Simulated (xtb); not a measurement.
# C2H7BrSSi (SMILES CCS[SiH2]Br): GFN0-xTB

What is the energy change on altering one bond length of C2H7BrSSi at GFN0-xTB? 

The calculation is run with xtb 6.7.1.

18 further runs of the same task are left out: 18 set aside as unsound or not needed.

### 1 The molecule

C2H7BrSSi: 12 atoms, total charge 0, spin state singlet. As SMILES, `CCS[SiH2]Br`. Geometry: relaxed at GFN2-xTB. This is one conformer, not always the lowest.

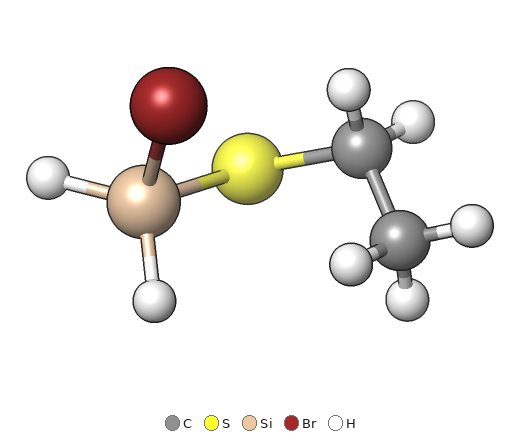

Viewed from a chosen angle; carbon grey, sulfur yellow, silicon light orange, bromine red, hydrogen white.

### 2 Energy and gradient at GFN0-xTB

The input, detailed.inp:

```
$chrg 0
$spin 0
$end
```

The input, struc.xyz:

```xyz
12

C     -0.47902000     0.50582000     1.42563000
C      0.83488000    -0.06228000     0.93237000
S      0.61651000    -1.49446000    -0.19220000
Si    -0.30395000    -0.62917000    -1.91341000
Br     0.60545000     1.34629000    -2.35270000
H     -0.28385000     1.27061000     2.17496000
H     -1.08851000    -0.27538000     1.87535000
H     -1.03977000     0.96268000     0.61128000
H      1.42061000    -0.46479000     1.75832000
H      1.42794000     0.68896000     0.41006000
H     -1.71377000    -0.34551000    -1.70737000
H      0.00349000    -1.50276000    -3.02230000
```

Launch:

```
$ xtb struc.xyz --gfn 0 --input detailed.inp --grad > out.txt
```

Standard output:

```text
* xtb version 6.7.1
[...]
          :  # basis functions                  52          :
[...]
          :  # electrons                        32          :
[...]
 Zeroth order Hamiltonian       ...        0 min,  0.001 sec (  9.906%)
[...]
         ::                     SUMMARY                     ::
         :::::::::::::::::::::::::::::::::::::::::::::::::::::
         :: total energy             -16.934107863209 Eh    ::
         :: gradient norm              0.021574550967 Eh/a0 ::
         :: HOMO-LUMO gap              4.412487704181 eV    ::
         ::.................................................::
         :: H0 energy                -17.017773144343 Eh    ::
         :: repulsion energy           0.160925469286 Eh    ::
         :: electrostat energy        -0.073315834192 Eh    ::
         :: -> Gsolv                   0.000000000000 Eh    ::
         ::    -> Gsasa                0.000000000000 Eh    ::
         ::    -> Gshift               0.000000000000 Eh    ::
         :: dispersion energy         -0.003944353961 Eh    ::
         :: short-range corr.          0.000000000000 Eh    ::
         :: add. restraining           0.000000000000 Eh    ::
         :: total charge               0.000000000000 e     ::
         :::::::::::::::::::::::::::::::::::::::::::::::::::::
[...]
        16        2.0000           -0.4119136             -11.2087 (HOMO)
        17                         -0.2497576              -6.7963 (LUMO)
[...]
     #   Z          covCN         q      C6AA      α(0)
     1   6 C        3.774    -0.369    31.784     8.130
     2   6 C        3.793    -0.120    25.526     7.282
     3  16 S        1.874    -0.125   143.682    20.210
     4  14 Si       3.548     0.500   138.936    21.914
     5  35 Br       0.833    -0.334   189.728    22.222
     6   1 H        0.925     0.132     1.517     1.926
     7   1 H        0.925     0.135     1.495     1.912
     8   1 H        0.925     0.136     1.487     1.907
     9   1 H        0.925     0.098     1.800     2.098
    10   1 H        0.925     0.110     1.692     2.034
    11   1 H        0.921    -0.085     5.060     3.518
    12   1 H        0.923    -0.080     4.916     3.468
[...]
          | TOTAL ENERGY              -16.934107863209 Eh   |
          | GRADIENT NORM               0.021574550967 Eh/α |
          | HOMO-LUMO GAP               4.412487704181 eV   |
           -------------------------------------------------
[...]
```

Standard error:

```text
normal termination of xtb
```

Run time: 0.047 s. Hardware: 1 thread of Intel Xeon Platinum 8259CL at 2.50GHz (Skylake/Cascade Lake), shared host.

### 3 The distorted shape, same level

The input, geom.xyz:

```xyz
12
start
C     -0.615450     0.209459     1.491533
C      0.698450    -0.358641     0.998273
S      0.480080    -1.790821    -0.126297
Si    -0.440380    -0.925531    -1.847507
Br     0.605450     1.346290    -2.352700
H     -0.420280     0.974249     2.240863
H     -1.224940    -0.571741     1.941253
H     -1.176200     0.666319     0.677183
H      1.284180    -0.761151     1.824223
H      1.291510     0.392599     0.475963
H     -1.850200    -0.641871    -1.641467
H     -0.132940    -1.799121    -2.956397
```

Launch:

```
$ xtb geom.xyz --gfn 0 --grad --json | tee run.log
```

Standard output:

```text
* xtb version 6.7.1
[...]
          :  # basis functions                  52          :
[...]
          :  # electrons                        32          :
[...]
 Zeroth order Hamiltonian       ...        0 min,  0.001 sec ( 11.057%)
[...]
         ::                     SUMMARY                     ::
         :::::::::::::::::::::::::::::::::::::::::::::::::::::
         :: total energy             -16.924576004570 Eh    ::
         :: gradient norm              0.036207842055 Eh/a0 ::
         :: HOMO-LUMO gap              3.609106481262 eV    ::
         ::.................................................::
         :: H0 energy                -17.000644495711 Eh    ::
         :: repulsion energy           0.151185978397 Eh    ::
         :: electrostat energy        -0.071207217027 Eh    ::
         :: -> Gsolv                   0.000000000000 Eh    ::
         ::    -> Gsasa                0.000000000000 Eh    ::
         ::    -> Gshift               0.000000000000 Eh    ::
         :: dispersion energy         -0.003910270229 Eh    ::
         :: short-range corr.          0.000000000000 Eh    ::
         :: add. restraining           0.000000000000 Eh    ::
         :: total charge               0.000000000000 e     ::
         :::::::::::::::::::::::::::::::::::::::::::::::::::::
[...]
        16        2.0000           -0.4132406             -11.2448 (HOMO)
        17                         -0.2806083              -7.6357 (LUMO)
[...]
     #   Z          covCN         q      C6AA      α(0)
     1   6 C        3.774    -0.368    31.772     8.129
     2   6 C        3.793    -0.123    25.580     7.290
     3  16 S        1.869    -0.126   143.718    20.213
     4  14 Si       3.472     0.485   141.722    22.310
     5  35 Br       0.752    -0.316   188.925    22.174
     6   1 H        0.925     0.134     1.508     1.920
     7   1 H        0.925     0.136     1.488     1.908
     8   1 H        0.925     0.135     1.495     1.912
     9   1 H        0.925     0.100     1.783     2.088
    10   1 H        0.925     0.110     1.698     2.038
    11   1 H        0.921    -0.086     5.103     3.533
    12   1 H        0.923    -0.081     4.949     3.479
[...]
          | TOTAL ENERGY              -16.924576004570 Eh   |
          | GRADIENT NORM               0.036207842055 Eh/α |
          | HOMO-LUMO GAP               3.609106481262 eV   |
           -------------------------------------------------
[...]
```

Standard error:

```text
normal termination of xtb
```

Run time: 0.047 s. Hardware: 1 thread of Intel Xeon Platinum 8259CL at 2.50GHz (Skylake/Cascade Lake), shared host.

### 4 Outcome

At GFN0-xTB:

```
                                                           quantity          value
                                          first shape: total energy   -16.93411 Eh
                                         first shape: dipole moment         1.41 D
                                           first shape: HOMO energy      -11.21 eV
                                           first shape: LUMO energy       -6.80 eV
                                         first shape: HOMO–LUMO gap        4.41 eV
                                     first shape: dispersion energy  -10.36 kJ/mol
                              first shape: largest force on an atom     0.627 eV/Å
                        first shape: mean polarisability (D4 model)     96.6 bohr³
                                      distorted shape: total energy   -16.92458 Eh
                                     distorted shape: dipole moment         3.56 D
                                       distorted shape: HOMO energy      -11.24 eV
                                       distorted shape: LUMO energy       -7.64 eV
                                     distorted shape: HOMO–LUMO gap        3.61 eV
                                 distorted shape: dispersion energy  -10.27 kJ/mol
                          distorted shape: largest force on an atom     1.263 eV/Å
                    distorted shape: mean polarisability (D4 model)     97.0 bohr³
energy change with the Si4–Br5 bond stretched from 2.219 to 2.551 Å       0.259 eV
```

In words: With the Si4–Br5 bond stretched from 2.219 to 2.551 Å the energy rises by 0.26 eV (25.0 kJ/mol). The first shape isn't relaxed at this level, so the change isn't measured from a minimum. The largest force (first shape) is 0.63 eV/Å: the shape isn't a stationary point for this species at this level.
